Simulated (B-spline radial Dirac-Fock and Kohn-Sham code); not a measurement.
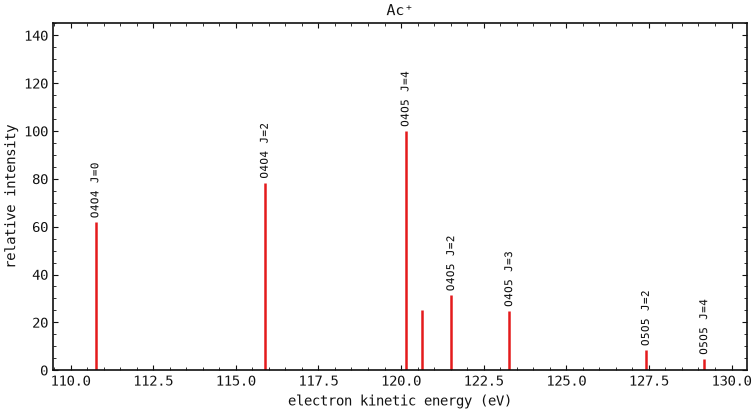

The Auger multiplet of an N6 hole with both final holes in O45, lines labelled by the leading pair of holes and J, as sticks. Kinetic energies count from the vacuum level; very weak lines are left out. Lines are named by their largest jj component, which in light atoms can differ from the customary names. System: the ion Ac⁺ ([Rn] 7s2). The calculation used Dirac–Fock ΔSCF energies in intermediate coupling of the two holes, Coulomb rates, valence shells as spectators (a radial B-spline solver).

> How wide is the N6 level from this decay?

0.0395 eV from this multiplet.
